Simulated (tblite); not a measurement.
## Molecular dynamics of C5H9AlN2

System: C5H9AlN2.
Method: GFN2-xTB Langevin dynamics, gas phase (tblite 0.8.0).

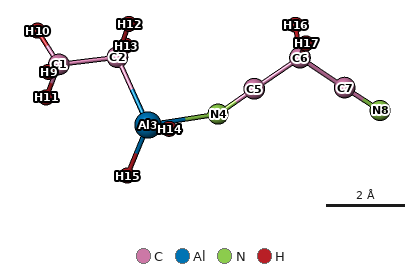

*The structure as given in the input (ball-and-stick view, seen at a tilt; atoms are numbered from 1 in the order of the input). Sticks mark near contacts.*

Bond lengths as drawn: Al–C 2.02 Å, Al–H 1.55 to 1.57 Å, Al–N 1.99 Å, C–C 1.43 to 1.54 Å, C–H 1.09 to 1.10 Å and C–N 1.14 to 1.15 Å.

Key numbers

- outcome: finished
- mean temperature over the second half: 318 K
- trajectory: 41 frames kept, 1000 fs
- hardware: 1 CPU thread, shared host
- wall time: 46 s
- peak memory: 0.18 GiB

Input
```
{"job": {"kind": "md", "xc": "GFN2-xTB", "basis": "xTB", "temperature": 300, "steps": 2000, "every": 50}, "charge": 0, "multiplicity": 1}
C     -3.181321     0.564491    -0.013860
C     -1.646167     0.668794    -0.001837
Al    -1.008840    -1.148735     0.612710
N      0.886463    -0.946342     0.023858
C      1.853575    -0.344919     0.166692
C      3.073364     0.392883     0.330652
C      4.222391    -0.435087     0.007985
N      5.134013    -1.070361    -0.244015
H     -3.556863     0.355339     0.988497
H     -3.653885     1.481922    -0.370465
H     -3.499409    -0.255498    -0.659630
H     -1.363686     1.497611     0.665502
H     -1.322630     0.986395    -1.004991
H     -0.604932    -1.320919     2.120237
H     -1.556730    -2.408651    -0.103806
H      3.066119     1.270328    -0.327223
H      3.151540     0.724778     1.372821
```

The first line tells a small driver script what to run in tblite; the rest is the geometry in Å.

Command:
```bash
OMP_NUM_THREADS=1 python <driver script> task.json out
```

Log
```
t/fs     T/K      E/eV
    0.0   259.0   -601.87047
   25.0   195.4   -601.57778
   50.0   219.4   -601.35935
   75.0   327.6   -601.51554
  100.0   269.3   -601.46795
  125.0   236.3   -601.37914
  150.0   320.3   -601.44337
  175.0   296.4   -601.56569
  200.0   219.4   -601.46070
  225.0   242.6   -601.35778
  250.0   220.6   -601.27277
  275.0   285.3   -601.22478
  300.0   443.2   -601.44371
  325.0   340.8   -601.13527
  350.0   311.4   -601.09313
  375.0   268.6   -600.99940
  400.0   403.4   -601.48264
  425.0   319.0   -601.35333
  450.0   286.5   -601.31450
  475.0   308.2   -601.24549
  500.0   370.1   -601.19677
  525.0   338.3   -601.11022
  550.0   278.3   -601.12398
  575.0   298.4   -601.22353
  600.0   286.0   -601.29227
  625.0   260.9   -601.36454
  650.0   353.9   -601.32860
  675.0   385.7   -601.29157
  700.0   338.7   -601.39519
  725.0   173.0   -601.30083
  750.0   299.1   -601.29221
  775.0   354.5   -601.52217
  800.0   221.2   -601.08655
  825.0   284.5   -601.33096
  850.0   284.8   -601.30188
  875.0   359.4   -601.39715
  900.0   352.4   -601.22001
  925.0   340.7   -601.26248
  950.0   321.0   -601.34310
  975.0   418.8   -601.30560
 1000.0   348.7   -601.27309
```

Trajectory as extended XYZ (Å, eV, eV/Å), 6 of the 41 frames kept, from step=0 to step=40
```
17
Properties=species:S:1:pos:R:3:forces:R:3 step=0 time_fs=0.0 energy=-601.87047 temperature=259.0
C    -3.1813    0.5645   -0.0139   -0.0005  -0.0017   0.0010
C    -1.6462    0.6688   -0.0018   -0.0010  -0.0026  -0.0019
Al   -1.0088   -1.1487    0.6127   -0.0024   0.0031  -0.0008
N     0.8865   -0.9463    0.0239   -0.0034  -0.0011  -0.0017
C     1.8536   -0.3449    0.1667    0.0040   0.0019  -0.0016
C     3.0734    0.3929    0.3307    0.0023   0.0012   0.0017
C     4.2224   -0.4351    0.0080    0.0012   0.0046   0.0012
N     5.1340   -1.0704   -0.2440    0.0041  -0.0068  -0.0038
H    -3.5569    0.3553    0.9885   -0.0014   0.0045   0.0049
H    -3.6539    1.4819   -0.3705   -0.0018  -0.0020   0.0011
H    -3.4994   -0.2555   -0.6596   -0.0036  -0.0028  -0.0031
H    -1.3637    1.4976    0.6655    0.0048  -0.0002  -0.0020
H    -1.3226    0.9864   -1.0050    0.0017   0.0011  -0.0023
H    -0.6049   -1.3209    2.1202   -0.0018  -0.0007   0.0040
H    -1.5567   -2.4087   -0.1038    0.0008  -0.0001  -0.0020
H     3.0661    1.2703   -0.3272   -0.0033   0.0005   0.0021
H     3.1515    0.7248    1.3728    0.0003   0.0011   0.0032
17
Properties=species:S:1:pos:R:3:forces:R:3 step=8 time_fs=200.0 energy=-601.46070 temperature=219.4
C    -3.1681    0.6432   -0.3305    0.1963  -1.0657   0.5551
C    -2.0224    0.7141    0.6907    0.4265   0.1981  -1.0570
Al   -1.0833   -1.0384    0.7007    0.5777  -0.6452   0.7225
N     0.5035   -0.5231   -0.3656    0.5302   0.1410   0.0271
C     1.5312   -0.3126    0.1118   -0.1046  -0.1532   0.1079
C     2.7982   -0.0544    0.7672   -1.7734   2.0140   1.0283
C     3.7891   -0.8613    0.1726    0.9497  -0.1760  -1.2901
N     4.4943   -1.4397   -0.5171    0.0671  -0.0863   0.4669
H    -3.7053   -0.3221   -0.2116    0.1483   0.4841  -0.1590
H    -3.8724    1.4483   -0.2420   -0.2764   0.4002  -0.0722
H    -2.6644    0.6370   -1.2799   -0.3223   0.0779  -0.6579
H    -2.3635    0.8071    1.6902   -0.7576   0.1768   1.2674
H    -1.4854    1.6521    0.4986    0.1666   0.0155   0.0154
H    -0.3504   -1.3759    2.1050   -0.1077   0.2273  -0.1548
H    -1.3862   -2.4134    0.0676   -0.2137   0.1152  -0.3277
H     2.9191    1.0991    0.7382    0.4093  -1.5748  -0.2276
H     2.6483   -0.2790    1.8414    0.0839  -0.1490  -0.2443
17
Properties=species:S:1:pos:R:3:forces:R:3 step=16 time_fs=400.0 energy=-601.48264 temperature=403.4
C    -2.9139    1.2819   -0.3950    0.6295   0.8169   0.7894
C    -2.2866    0.9924    0.9977    0.4483  -0.8829  -1.2207
Al   -1.3555   -0.8509    1.0674   -0.1092   1.0315   0.2115
N     0.3756   -0.3587   -0.0534    0.2535  -0.0138   0.0790
C     1.4665   -0.2618    0.3012   -0.5071   0.2326   0.2899
C     2.7557   -0.2134    0.9266    0.7565  -1.2235  -0.2967
C     3.6852   -1.0298    0.0451   -1.3988   1.3100   1.7135
N     4.3622   -1.6240   -0.6427    0.3782  -0.3156  -0.3536
H    -3.8334    0.7561   -0.4140   -0.7400  -0.5438  -0.5491
H    -3.1300    2.3542   -0.4536   -0.0608  -0.0616  -0.1765
H    -2.2617    1.0269   -1.2147    0.0648  -0.2549  -0.2566
H    -3.1270    1.1584    1.6530    0.1370   0.2131   0.8387
H    -1.4943    1.7330    1.1428   -0.0974   0.2903   0.4338
H    -0.5146   -1.1185    2.3545    0.1437  -0.1024   0.1619
H    -1.8896   -2.0813    0.3818   -0.1044  -0.4367  -0.3479
H     3.1718    0.7809    1.1090   -0.1119   0.0649  -0.4495
H     2.5955   -0.6388    1.9588    0.3181  -0.1241  -0.8671
17
Properties=species:S:1:pos:R:3:forces:R:3 step=24 time_fs=600.0 energy=-601.29227 temperature=286.0
C    -2.8653    1.2564    0.1054   -1.2841  -0.6612   0.0249
C    -2.3204    0.9125    1.5196    0.6708   1.0001  -1.3389
Al   -1.1829   -0.7203    1.5723   -0.1147   0.1248  -0.5099
N     0.1004   -0.3421    0.0359   -1.0572   0.0186   0.0469
C     1.1847   -0.2005    0.3607    1.7640   0.0908  -0.2052
C     2.6136   -0.0323    0.5366   -1.0011   0.5520  -0.2055
C     3.4085   -0.8237   -0.3286   -0.3390  -0.2003  -0.5410
N     4.0441   -1.3946   -1.0696    0.8282  -0.7570  -0.7453
H    -3.5969    0.4994   -0.2423    0.5332   0.1109   0.2168
H    -3.4048    2.2023   -0.0298    0.1025   0.0575   0.7531
H    -2.0802    1.3044   -0.6040    0.8780  -0.2169  -0.6469
H    -3.1450    0.8454    2.1846   -0.8324   0.1409   0.7984
H    -1.7443    1.8155    1.7757   -0.0484  -0.0178   0.5008
H    -0.0492   -0.8033    2.7844   -0.4624  -0.2888  -0.4098
H    -1.9005   -1.7568    0.6023    0.3969  -0.3643   0.5644
H     2.9109    0.9911    0.3231   -0.1475   0.4804   0.2117
H     2.9026   -0.3311    1.5087    0.1132  -0.0696   1.4856
17
Properties=species:S:1:pos:R:3:forces:R:3 step=32 time_fs=800.0 energy=-601.08655 temperature=221.2
C    -3.8889    1.1733    0.4532    1.2004  -1.9712   1.2835
C    -2.9219    0.8543    1.6484    0.0873  -0.6268  -0.5887
Al   -1.6724   -0.7511    1.3889   -0.3555  -0.4483   0.5180
N     0.3020   -0.4168    1.1002    0.2727   0.2452  -0.2936
C     1.4270   -0.1881    1.0174    0.5246   0.4712   0.1538
C     2.8379    0.1427    0.8765    0.6920  -0.5654  -0.5481
C     3.4443   -0.7723   -0.0813    1.5821  -3.3868  -3.9067
N     3.9064   -1.4931   -0.8995   -1.8646   3.0784   3.5695
H    -4.5641    0.2899    0.4797    0.4275   0.5563  -0.8451
H    -4.4887    2.0255    0.5311   -0.6643   1.4305   0.4317
H    -3.2373    1.2618   -0.4007   -0.3691  -0.3060  -0.6456
H    -3.4835    0.8028    2.5800   -0.1068  -0.0519   0.2171
H    -2.1262    1.5744    1.8373   -0.0803   0.9975  -0.1247
H    -1.0862   -1.3313    2.7177    0.0396   0.0670   0.2741
H    -1.7628   -1.8592    0.3131   -0.0212   0.1707  -0.3086
H     3.0373    1.1249    0.3771   -0.4909  -0.2900   0.8643
H     3.4925   -0.0568    1.7610   -0.8734   0.6294  -0.0508
17
Properties=species:S:1:pos:R:3:forces:R:3 step=40 time_fs=1000.0 energy=-601.27309 temperature=348.7
C    -3.9017    1.7809    0.6732   -0.1649  -1.7061   0.6060
C    -2.9445    1.3469    1.8572    0.8360   1.4069  -0.5556
Al   -1.7788   -0.2782    1.4483    0.5354   1.1929   1.0728
N     0.0884    0.2883    0.5713   -0.0682   0.2010   0.1743
C     1.1599    0.1900    0.9684   -0.1740  -0.4767  -0.0009
C     2.4963   -0.1512    1.4247   -1.0875   1.3423  -0.7624
C     3.0380   -0.9564    0.3585   -1.0662   2.3645   3.0561
N     3.4710   -1.6417   -0.3999    1.6696  -2.5910  -3.1286
H    -4.7066    1.0081    0.5743    0.3443   0.8396   0.1503
H    -4.2987    2.7752    0.7740   -0.3671   0.1960   0.3067
H    -3.3788    1.7520   -0.2861    0.2491  -0.0246   0.2203
H    -3.3924    1.1161    2.8747   -0.2007   0.4906  -1.1256
H    -2.3236    2.3290    2.0341   -0.5995  -1.5853   0.0347
H    -0.9350   -0.6287    2.7558   -0.1415  -0.1631  -0.0065
H    -1.9240   -1.4162    0.5093   -0.2034  -0.6394  -0.6996
H     2.9997    0.8075    1.6193    0.3603  -0.3914  -0.0912
H     2.3791   -0.7255    2.3176    0.0783  -0.4561   0.7491
```

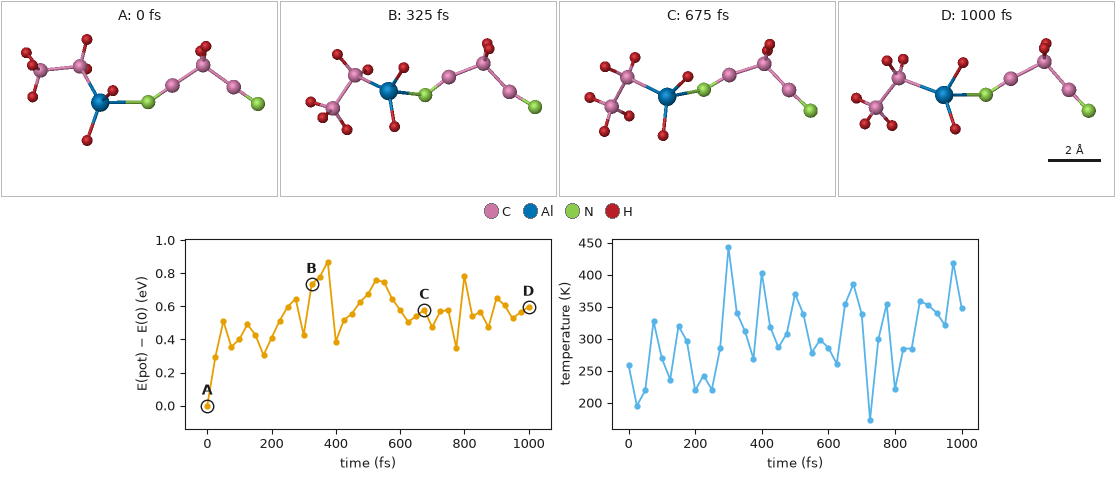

*Frames of the molecular dynamics (ball-and-stick, seen at a tilt) above the curves, on which the letters mark them.*

The trajectory kept here has 41 frames over 1000 fs. The temperature starts at 259 K, ranges from 173 to 443 K and averages 318 K over the second half. The potential energy ends 0.597 eV above its first value. After an unweighted best fit of the last frame on the first, the root-mean-square displacement is 0.99 Å, and H12 has moved furthest (1.65 Å).

Hardware used: one thread of Intel Xeon at 2.5 GHz. The machine was shared with other jobs.
